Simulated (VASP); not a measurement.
# NO on Al(100): which site?, part 8 of 8

Aim: adsorption energies of NO on the high-symmetry sites of Al(100), at a coverage of 1/4.

VASP 6.6.1, plane waves and PAW; the level of theory is named at each step.

So far. Step 10 (Potential and states with the adsorbate, site hollow): The vacuum level lies 5.51 eV above the Fermi level at the upper face; the two faces differ by 1.17 eV, the step that the slab's dipole of 0.210 e·Å makes.

## Step 11: Relaxing the adsorbate, site bridge

Level of this step: PBE, spin-polarised, with small moments to start from; plane waves and PAW (Al, N, O) (VASP).

INCAR reads:

```
SYSTEM = Al16NO
PREC = Normal
ENCUT = 440
EDIFF = 1E-05
NELM = 120
ISMEAR = 1
SIGMA = 0.15
LREAL = Auto
ALGO = Fast
GGA = PE
NBANDS = 57
ISPIN = 2
MAGMOM = 0 0 0 0 0 0 0 0 0 0 0 0 0 0 0 0 0.6 0.6
LORBIT = 11
LWAVE = .FALSE.
LCHARG = .FALSE.
KPAR = 2
NCORE = 2
LASPH = .TRUE.
IBRION = 2
NSW = 50
ISIF = 2
EDIFFG = -0.03
POTIM = 0.4
MAXMIX = 40
IDIPOL = 3
LDIPOL = .TRUE.
DIPOL = 0.5 0.5 0.525
```

POSCAR reads:

```
Al16NO
1.0
    5.7133105993      0.0000000000      0.0000000000
    0.0000000000      5.7133105993      0.0000000000
    0.0000000000      0.0000000000     21.0598810017
Al N O
16 1 1
Selective dynamics
Direct
    0.2500000000      0.2500000000      0.3561273700  F F F
    0.7500000000      0.2500000000      0.3561273700  F F F
    0.2500000000      0.7500000000      0.3561273700  F F F
    0.7500000000      0.7500000000      0.3561273700  F F F
    0.0000000000      0.0000000000      0.4520424600  F F F
    0.5000000000      0.0000000000      0.4520424600  F F F
    0.0000000000      0.5000000000      0.4520424600  F F F
    0.5000000000      0.5000000000      0.4520424600  F F F
    0.2500000000      0.2500000000      0.5437060800  T T T
    0.7500000000      0.2500000000      0.5437060800  T T T
    0.2500000000      0.7500000000      0.5437060800  T T T
    0.7500000000      0.7500000000      0.5437060800  T T T
    0.0000000000      0.0000000000      0.6418615400  T T T
    0.5000000000      0.0000000000      0.6418615400  T T T
    0.0000000000      0.5000000000      0.6418615400  T T T
    0.5000000000      0.5000000000      0.6418615400  T T T
    0.2500000000      0.0000000000      0.7083386500  T T T
    0.2500000000      0.0000000000      0.7634196800  T T T
```

KPOINTS reads:

```
Automatic mesh
0
Gamma
4 4 1
0 0 0
```

PAW data sets: Al, N and O (PBE family, release 64).

Launch:

```console
> mpirun -np 4 vasp_std
```

The program printed:

```text
[... set-up lines as in an earlier step ...]
 entering main loop
       N       E                     dE             d eps       ncg     rms          rms(c)
DAV:   1     0.204388807119E+03    0.20439E+03   -0.17102E+04  2060   0.665E+02
DAV:   2    -0.417775566527E+02   -0.24617E+03   -0.23186E+03  2738   0.140E+02
DAV:   3    -0.712056115672E+02   -0.29428E+02   -0.27135E+02  2831   0.435E+01
DAV:   4    -0.725822979928E+02   -0.13767E+01   -0.13516E+01  2568   0.106E+01
[...]
RMM:  26    -0.694298664392E+02   -0.49357E-04   -0.48010E-05  1789   0.228E-02    0.799E-03
RMM:  27    -0.694298993000E+02   -0.32861E-04   -0.22525E-05  1590   0.169E-02    0.526E-03
RMM:  28    -0.694298947567E+02    0.45433E-05   -0.16971E-05  1539   0.130E-02
   1 F= -.69429895E+02 E0= -.69429989E+02  d E =-.694299E+02  mag=     0.0147
[... from here on, the cycles between the ionic steps are left out ...]
   2 F= -.67960765E+02 E0= -.67958557E+02  d E =0.146913E+01  mag=     0.8165
   3 F= -.69141416E+02 E0= -.69142642E+02  d E =0.288479E+00  mag=     0.7572
[...]
9 F= -.69668540E+02 E0= -.69669686E+02  d E =-.849037E-02  mag=    -0.5087
  11 F= -.69673019E+02 E0= -.69673181E+02  d E =-.129691E-01  mag=    -0.3816
  13 F= -.69695217E+02 E0= -.69695388E+02  d E =-.778653E-02  mag=    -0.4389
  15 F= -.69691696E+02 E0= -.69691290E+02  d E =0.693087E-02  mag=    -0.4972
  17 F= -.69701664E+02 E0= -.69701303E+02  d E =-.236435E-02  mag=    -0.4080
  19 F= -.69701735E+02 E0= -.69701291E+02  d E =-.243615E-02  mag=    -0.3494
  21 F= -.69701159E+02 E0= -.69700733E+02  d E =0.113802E-02  mag=    -0.3246
  23 F= -.69702869E+02 E0= -.69702449E+02  d E =-.398035E-03  mag=    -0.3558
  25 F= -.69703719E+02 E0= -.69703406E+02  d E =-.563272E-03  mag=    -0.3433
  27 F= -.69703771E+02 E0= -.69703436E+02  d E =-.614801E-03  mag=    -0.3524
  29 F= -.69703999E+02 E0= -.69703740E+02  d E =-.228456E-03  mag=    -0.3466
  31 F= -.69704457E+02 E0= -.69704317E+02  d E =-.291866E-03  mag=    -0.3421
  32 F= -.69704455E+02 E0= -.69704325E+02  d E =-.289831E-03  mag=    -0.3442
  33 F= -.69704517E+02 E0= -.69704401E+02  d E =-.620216E-04  mag=    -0.3458
[...]
trial-energy change:   -0.000062  1 .order   -0.000055   -0.000058   -0.000052
 step:   1.1333(harm=  2.5355)  dis= 0.00179  next Energy=   -69.704716 (dE=-0.261E-03)
 reached required accuracy - stopping structural energy minimisation
```

Wall time 29 min (4 MPI ranks of Intel Xeon Platinum 8259CL at 2.50GHz (Skylake/Cascade Lake), shared host); peak memory 1.6 GiB; 1.9 h of CPU time.

Parts of OUTCAR (step 11):

```text
  Total       -5.1286858     -4.6285542      0.8077655      0.0000000      0.0000000      0.0000000
  in kB      -11.9532250    -10.7875881      1.8826271      0.0000000      0.0000000      0.0000000
  external PRESSURE =      -6.9527287 kB  Pullay stress =       0.0000000 kB

 POSITION                                       TOTAL-FORCE (eV/Angst)
 -----------------------------------------------------------------------------------
      1.42833      1.42833      7.50000         0.000000     -0.165815     -0.109284
      4.28498      1.42833      7.50000         0.000000     -0.026822     -0.079376
      1.42833      4.28498      7.50000         0.000000      0.165815     -0.109284
      4.28498      4.28498      7.50000         0.000000      0.026822     -0.079376
      0.00000      0.00000      9.51996         0.109018      0.000000      0.046717
      2.85666      0.00000      9.51996        -0.109018      0.000000      0.046717
      0.00000      2.85666      9.51996         0.195239      0.000000      0.113559
      2.85666      2.85666      9.51996        -0.195239      0.000000      0.113559
      1.42833      1.40714     11.51929         0.000000     -0.029557     -0.002980
      4.28498      1.41325     11.45923        -0.000000     -0.010576      0.004084
      1.42833      4.30617     11.51929         0.000000      0.029557     -0.002980
      4.28498      4.30006     11.45923        -0.000000      0.010576      0.004084
      5.64585      0.00000     13.59792         0.009802      0.000000      0.025084
      2.92412      0.00000     13.59792        -0.009802      0.000000      0.025084
[...]
-----------------------------------------------------------------------------------
    total drift:                                0.000000     -0.000000      0.010686

  FREE ENERGIE OF THE ION-ELECTRON SYSTEM (eV)
  ---------------------------------------------------
  free  energy   TOTEN  =       -69.7045172217 eV

  energy  without entropy=      -69.7041697227  energy(sigma->0) =      -69.70440139

 magnetization (x)
# of ion       s       p       d       tot
------------------------------------------
    1       -0.002  -0.002   0.000  -0.004
    2        0.000   0.001   0.000   0.001
    3       -0.002  -0.002   0.000  -0.004
    4        0.000   0.001   0.000   0.001
    5        0.000  -0.001   0.000  -0.001
    6        0.000  -0.001   0.000  -0.001
    7        0.000  -0.001   0.000  -0.001
    8        0.000  -0.001   0.000  -0.001
    9       -0.001  -0.001   0.000  -0.001
   10       -0.000   0.000   0.000  -0.000
   11       -0.001  -0.001   0.000  -0.001
   12       -0.000   0.000   0.000  -0.000
   13        0.001  -0.002   0.000  -0.000
[...]
--------------------------------------------------
tot         -0.007  -0.207   0.000  -0.214

[... 2 parts as in an earlier step ...]

[... 2 further parts left out ...]
[key lines of the parts left out:]
E-fermi :   0.3348
```

The run keeps the 4 symmetry operations of its start, so it cannot find a distortion of lower symmetry.

The steps of the relaxation (22 of 33):

```csv
step,energy less that of the first step (eV),largest force (eV/Å)
1,0.0000,6.3240
3,0.2885,4.9981
4,-0.1312,2.8241
6,-0.2280,0.5364
7,-0.2301,0.2707
9,-0.2386,0.2315
10,-0.2549,0.1726
12,-0.2575,0.2347
13,-0.2653,0.1438
15,-0.2618,0.9702
16,-0.2694,0.1693
18,-0.2723,0.1067
19,-0.2718,0.0665
21,-0.2713,0.4904
22,-0.2726,0.1108
24,-0.2733,0.0717
25,-0.2738,0.1775
27,-0.2739,0.1129
28,-0.2740,0.1087
30,-0.2743,0.1391
31,-0.2746,0.0330
33,-0.2746,0.0297
```

The atoms that moved most (Å):

```csv
atom,dx,dy,dz,length
Al13,-0.067,0.000,0.080,0.105
Al14,0.067,0.000,0.080,0.105
Al9,0.000,-0.021,0.069,0.072
Al11,0.000,0.021,0.069,0.072
O18,0.000,0.000,0.059,0.059
Al16,0.014,0.000,-0.025,0.029
Al15,-0.014,0.000,-0.025,0.029
N17,0.000,0.000,-0.025,0.025
```

The relaxed structure:

```xyz
18
Lattice="5.7133 0.0000 0.0000 0.0000 5.7133 0.0000 0.0000 0.0000 21.0599" Properties=species:S:1:pos:R:3
Al    1.4283    1.4283    7.5000
Al    4.2850    1.4283    7.5000
Al    1.4283    4.2850    7.5000
Al    4.2850    4.2850    7.5000
Al    0.0000    0.0000    9.5200
Al    2.8567    0.0000    9.5200
Al    0.0000    2.8567    9.5200
Al    2.8567    2.8567    9.5200
Al    1.4283    1.4071   11.5193
Al    4.2850    1.4133   11.4592
Al    1.4283    4.3062   11.5193
Al    4.2850    4.3001   11.4592
Al   -0.0675    0.0000   13.5979
Al    2.9241    0.0000   13.5979
Al   -0.0138    2.8567   13.4926
Al    2.8704    2.8567   13.4926
N     1.4283    0.0000   14.8930
O     1.4283    0.0000   16.1362
```

Spin moment in the PAW sphere by atom:

```csv
atom,spin moment in the PAW sphere (μB)
Al1,-0.004
Al2,0.001
Al3,-0.004
Al4,0.001
Al5,-0.001
Al6,-0.001
Al7,-0.001
Al8,-0.001
Al9,-0.001
Al10,0.000
Al11,-0.001
Al12,0.000
Al13,0.000
Al14,0.000
Al15,0.000
Al16,0.000
N17,-0.076
O18,-0.123
```

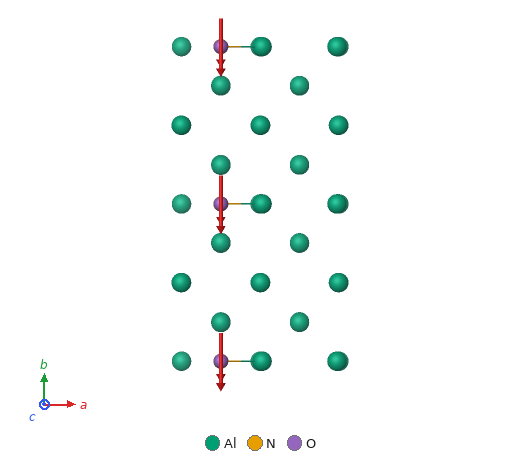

Spin moment in the PAW sphere as arrows, the longest 0.123 μB. Up and down stand for the sign. Arrows give size and sign along the axis of quantisation, drawn up and down the page. Bonds to atoms that aren't drawn are left out. 1×2×1 cells are drawn. Some periodic images of atoms are drawn too.

The run ended after 33 ionic steps, 0.275 eV below its first step, once the forces on the free atoms met EDIFFG = -0.03.

## Step 12: Potential and states with the adsorbate, site bridge

INCAR reads:

```
SYSTEM = Al16NO
PREC = Normal
ENCUT = 440
EDIFF = 1E-06
NELM = 120
ISMEAR = 1
SIGMA = 0.15
LREAL = Auto
ALGO = Fast
GGA = PE
NBANDS = 57
ISPIN = 2
MAGMOM = 0 0 0 0 0 0 0 0 0 0 0 0 0 0 0 0 0.6 0.6
LORBIT = 11
LWAVE = .FALSE.
LCHARG = .FALSE.
KPAR = 2
NCORE = 2
LASPH = .TRUE.
IDIPOL = 3
LDIPOL = .TRUE.
DIPOL = 0.5 0.5 0.526
LVHAR = .TRUE.
LVACPOTAV = .TRUE.
NEDOS = 1500
```

POSCAR reads:

```
Al16NO
1.0
    5.7133105993      0.0000000000      0.0000000000
    0.0000000000      5.7133105993      0.0000000000
    0.0000000000      0.0000000000     21.0598810017
Al N O
16 1 1
Selective dynamics
Direct
    0.2500000000      0.2500000000      0.3561273700  F F F
    0.7500000000      0.2500000000      0.3561273700  F F F
    0.2500000000      0.7500000000      0.3561273700  F F F
    0.7500000000      0.7500000000      0.3561273700  F F F
    0.0000000000      0.0000000000      0.4520424600  F F F
    0.5000000000      0.0000000000      0.4520424600  F F F
    0.0000000000      0.5000000000      0.4520424600  F F F
    0.5000000000      0.5000000000      0.4520424600  F F F
    0.2500000000      0.2462922375      0.5469781444  T T T
    0.7500000000      0.2473618253      0.5441262362  T T T
    0.2500000000      0.7537077625      0.5469781444  T T T
    0.7500000000      0.7526381747      0.5441262362  T T T
    0.9881915854      0.0000000000      0.6456790549  T T T
    0.5118084146      0.0000000000      0.6456790549  T T T
    0.9975887036      0.5000000000      0.6406766928  T T T
    0.5024112964      0.5000000000      0.6406766928  T T T
    0.2500000000      0.0000000000      0.7071727397  T T T
    0.2500000000      0.0000000000      0.7662038191  T T T
```

KPOINTS is that of step 11.

Launch:

```console
> mpirun -np 4 vasp_std
```

The program printed:

```text
[... set-up lines as in an earlier step ...]
 entering main loop
       N       E                     dE             d eps       ncg     rms          rms(c)
DAV:   1     0.200245952577E+03    0.20025E+03   -0.17062E+04  2060   0.665E+02
DAV:   2    -0.416225401248E+02   -0.24187E+03   -0.22747E+03  2756   0.139E+02
DAV:   3    -0.716109660568E+02   -0.29988E+02   -0.27226E+02  2815   0.431E+01
DAV:   4    -0.730313519519E+02   -0.14204E+01   -0.13975E+01  2528   0.107E+01
[...]
RMM:  27    -0.697045173572E+02   -0.70008E-05   -0.19338E-06  2142   0.376E-03    0.180E-03
RMM:  28    -0.697045194332E+02   -0.20759E-05   -0.96638E-07  1965   0.275E-03    0.948E-04
RMM:  29    -0.697045188019E+02    0.63128E-06   -0.54191E-07  1859   0.218E-03
 [... a notice as in an earlier step ...]

   1 F= -.69704519E+02 E0= -.69704404E+02  d E =-.343830E-03  mag=     0.3456
```

It took 2.9 min on 4 MPI ranks; peak memory 1.4 GiB.

OUTCAR, selected parts (step 12):

```text
  Total       -5.1476900     -4.6420483      0.8021777      0.0000000      0.0000000      0.0000000
  in kB      -11.9975174    -10.8190383      1.8696038      0.0000000      0.0000000      0.0000000
  external PRESSURE =      -6.9823173 kB  Pullay stress =       0.0000000 kB

 POSITION                                       TOTAL-FORCE (eV/Angst)
 -----------------------------------------------------------------------------------
      1.42833      1.42833      7.50000         0.000000     -0.165814     -0.109809
      4.28498      1.42833      7.50000         0.000000     -0.026819     -0.079897
      1.42833      4.28498      7.50000         0.000000      0.165814     -0.109809
      4.28498      4.28498      7.50000         0.000000      0.026819     -0.079897
      0.00000      0.00000      9.51996         0.108986      0.000000      0.046221
      2.85666      0.00000      9.51996        -0.108986      0.000000      0.046221
      0.00000      2.85666      9.51996         0.195226      0.000000      0.113126
      2.85666      2.85666      9.51996        -0.195226      0.000000      0.113126
      1.42833      1.40714     11.51929         0.000000     -0.029643     -0.003518
      4.28498      1.41325     11.45923         0.000000     -0.010634      0.003594
      1.42833      4.30617     11.51929         0.000000      0.029643     -0.003518
      4.28498      4.30006     11.45923         0.000000      0.010634      0.003594
      5.64585      0.00000     13.59792         0.010683      0.000000      0.025374
      2.92412      0.00000     13.59792        -0.010683      0.000000      0.025374
[...]
-----------------------------------------------------------------------------------
    total drift:                                0.000000      0.000000      0.019174

  FREE ENERGIE OF THE ION-ELECTRON SYSTEM (eV)
  ---------------------------------------------------
  free  energy   TOTEN  =       -69.7045188019 eV

  energy  without entropy=      -69.7041749723  energy(sigma->0) =      -69.70440419

 magnetization (x)
# of ion       s       p       d       tot
------------------------------------------
    1        0.002   0.002   0.000   0.004
    2       -0.000  -0.001   0.000  -0.001
    3        0.002   0.002   0.000   0.004
    4       -0.000  -0.001   0.000  -0.001
    5       -0.000   0.001   0.000   0.001
    6       -0.000   0.001   0.000   0.001
    7       -0.000   0.001   0.000   0.001
    8       -0.000   0.001   0.000   0.001
    9        0.001   0.001   0.000   0.001
   10        0.000  -0.000   0.000   0.000
   11        0.001   0.001   0.000   0.001
   12        0.000  -0.000   0.000   0.000
   13       -0.001   0.002   0.000   0.000
[...]
--------------------------------------------------
tot          0.007   0.207   0.000   0.214

[... 2 parts as in an earlier step ...]

[... 1 further part left out ...]
[key lines of the parts left out:]
E-fermi :   0.3350
```

Spin moment in the PAW sphere by atom:

```csv
atom,spin moment in the PAW sphere (μB)
Al1,0.004
Al2,-0.001
Al3,0.004
Al4,-0.001
Al5,0.001
Al6,0.001
Al7,0.001
Al8,0.001
Al9,0.001
Al10,0.000
Al11,0.001
Al12,0.000
Al13,0.000
Al14,0.000
Al15,0.000
Al16,0.000
N17,0.076
O18,0.123
```

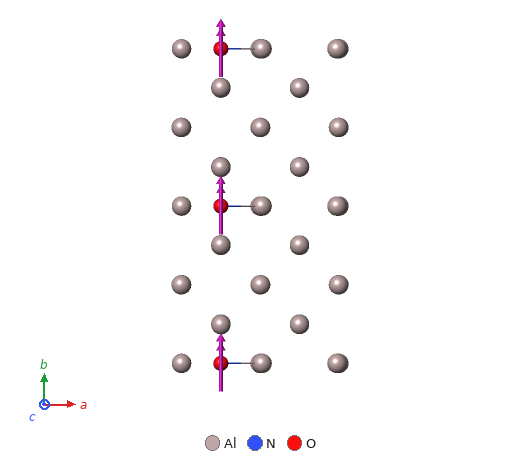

Spin moment in the PAW sphere as arrows, the longest 0.123 μB. Up and down stand for the sign. Arrows give size and sign along the axis of quantisation, drawn up and down the page. Bonds to atoms that aren't drawn are left out. 1×2×1 cells are drawn. Some periodic images of atoms are drawn too.

The map of layer states is cut here 0.5 eV above the Fermi level, so it leaves out the states above that.

At the end the adsorbate's closest contact with the slab is N-Al at 1.98 Å, 1.50 Å to the side of the slab's atom, and its lowest atom lies 1.30 Å above the highest atom of the slab.

The vacuum level lies 5.50 eV above the Fermi level at the upper face; the two faces differ by 1.19 eV, the step that the slab's dipole of 0.214 e·Å makes.

VASP counts the dipole in electrons times Å, so a positive number points the physical dipole along −c.

The program found no field-free point at its default tolerance, but its printed level agrees with the flat part of the planar average.

On this mesh the fine structure of the density of states is sampling noise, and high empty states may be cut by the number of bands.

## Step 13: The sites side by side

This step: adsorption sites, PBE; plane waves and PAW (VASP 6.6.1).

This step runs nothing: it gathers the runs above.

The site's symmetry is kept, so a site may be a saddle point. All sites:

```csv
site,adsorption energy (eV),height over the top layer (Å),shortest distance to the metal (Å),bond in the molecule (Å),change of the work function (eV),sideways move (Å)
ontop,-0.867,1.777,1.815,1.204,0.9578,0
hollow,-1.179,1.06,2.291,1.264,1.347,0
bridge,-1.402,1.348,1.979,1.243,1.345,0
```

Each adsorption energy is the energy with the adsorbate less the clean slab (-55.985 eV) and the reference (-12.318 eV, free NO).

## Step 14: Results

| Quantity | Value |
| --- | --- |
| ontop start | -0.87 eV |
| hollow start | -1.18 eV |
| bridge start | -1.40 eV |

What this shows: Among the starts that kept their site, NO is lowest at the bridge site of Al(100), at -1.40 eV against free NO; hollow lies 0.22 eV higher and ontop lies 0.54 eV higher. At that site the work function rises by 1.35 eV from 4.16 eV. The bare lower face moves by +0.14 eV too, a measure of how thin the slab is. The molecule's bond runs from 1.204 Å (ontop) to 1.264 Å (hollow), longer where more metal atoms can donate into its antibonding levels. Symmetry was kept, so any start that stayed on its site may sit on a saddle point. The slab is thin, and zero-point and thermal parts are left out.

[Lines on the potential files, build, host, timing and source positions are cut from VASP's logs without a mark.]

[Logs are printed without paths, hosts, clocks, repeated set-up lines and the standing remarks that a program may print on its own settings, such as how far it seeks lower states.]

[Hosts, paths, dates, database ids (printed as entryN), source tags and the programs' standing remarks are cut or masked in the printed files.]

[Runs that stopped without an error message from VASP are left out.]

[In band tables of VASP the shares of atoms and orbitals are scaled to a sum of 1 inside the atoms' spheres.]
